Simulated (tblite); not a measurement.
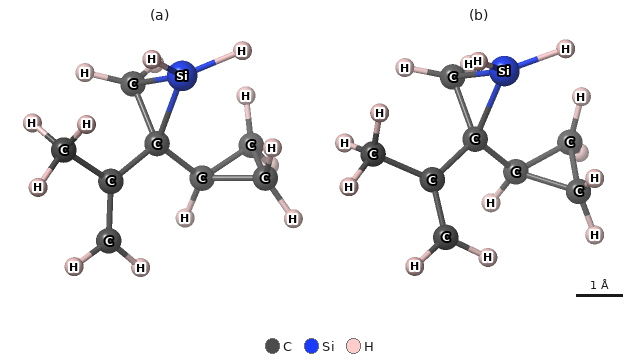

The structure of C$_{8}$H$_{14}$Si before (left) and after (right) a relaxation, at one scale.

Style: ball-and-stick. Shown at a tilt.

Level of theory: GFN2-xTB geometry optimisation, gas phase (tblite 0.8.0). 

Describe what moved and what it gained.

Over 148 geometry steps the energy falls by 15.5 kcal/mol. The largest move after the best rigid fit is that of an H atom, 0.97 Å. Largest moves by element: H 0.97 Å, C 0.59 Å, Si 0.16 Å. Near-neighbour distances that change, for instance: C–Si 1.873 → 1.917 Å, C–H 1.129 → 1.087 Å, C–C 1.518 → 1.542 Å, C–C 1.522 → 1.497 Å. Among the angles between lasting bonds that change: Si–C–H 111.6° → 119.0°, C–C–C 115.2° → 122.0°, H–C–H 113.8° → 108.1°. Among other motions, torsion angles change about C–C by about 25°. Cost: 2.5 s on 1 thread of Arm Neoverse N1, on a shared host.
